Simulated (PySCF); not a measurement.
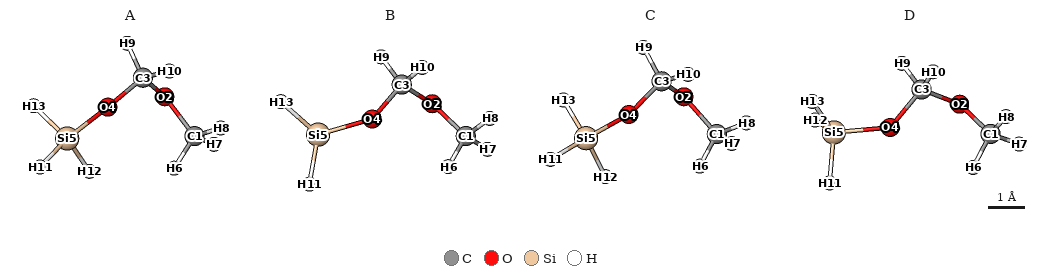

4 geometries from one relaxation of C₂H₈O₂Si, in shuffled order. A ball-and-stick model, seen face on.

The start comes from GFN2-xTB. Its atoms were then displaced at random by about 0.01 Å.

The calculation used PySCF, PBE0-D3(BJ)/def2-SVP geometry optimisation, gas phase. 

Q: Order the frames from highest to lowest energy.

A: D, B, A, C. They are steps 0, 11, 15, 22, at +8.92 kcal/mol, +1.67 kcal/mol, +0.86 kcal/mol relative to the last. H12 moves most after the best rigid fit: 2.13 Å. By element the largest moves are H 2.13 Å, O 0.84 Å, C 0.65 Å, Si 0.40 Å. Near-neighbour distances that change, for instance: O4–Si5 1.584 → 1.678 Å, Si5–H13 1.451 → 1.495 Å, Si5–H12 1.452 → 1.493 Å, Si5–H11 1.457 → 1.488 Å. Bond angles that change, for instance: C3–O4–Si5 131.9° → 121.3°, O4–Si5–H11 98.9° → 105.7°, H11–Si5–H12 114.8° → 109.2°. Among other motions, groups turn about C3–O4 by about 80°, O4–Si5 by about 25°. Over 22 geometry steps the energy falls by 8.92 kcal/mol. The run took 2.4 min on 1 thread of Intel(R) Xeon(R) Platinum 8259CL CPU @ 2.50GHz, with other jobs on the host.
